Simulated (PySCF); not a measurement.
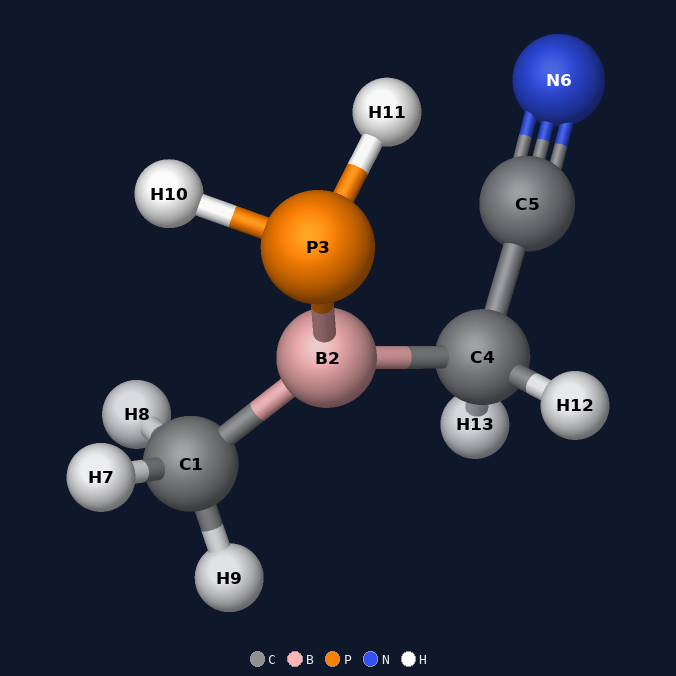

The computed structure is the end point of a GFN2-xTB optimisation. No frequency run is at hand to confirm it as a minimum. Properties computed with delta-SCF UKS SCAN, pcX-2 on the ionised atom, pcseg-1 elsewhere, spin-free X2C (PySCF 2.14.0).

Give the core-electron binding energies (to vacuum; p and d levels without spin–orbit splitting) of C1 1s, B2 1s, P3 1s, P3 2p, C4 1s, C5 1s, N6 1s.

| atom | level | binding energy (eV) |
| --- | --- | --- |
| C1 | 1s | 290.5 |
| B2 | 1s | 196.2 |
| P3 | 1s | 2149.9 |
| P3 | 2p | 136.7 |
| C4 | 1s | 291.7 |
| C5 | 1s | 292.1 |
| N6 | 1s | 404.7 |

The geometry is semi-empirical. Around B, P such bond lengths and angles can be off by a tenth of an ångström or more and by several degrees, and values that hang on the shape move with them.

Run time: the PySCF run behind this (13 atoms in its input) took 60 s of wall time on one thread of Intel Xeon 6975P-C, with a peak memory of 0.6 GiB. The host was shared with other jobs.
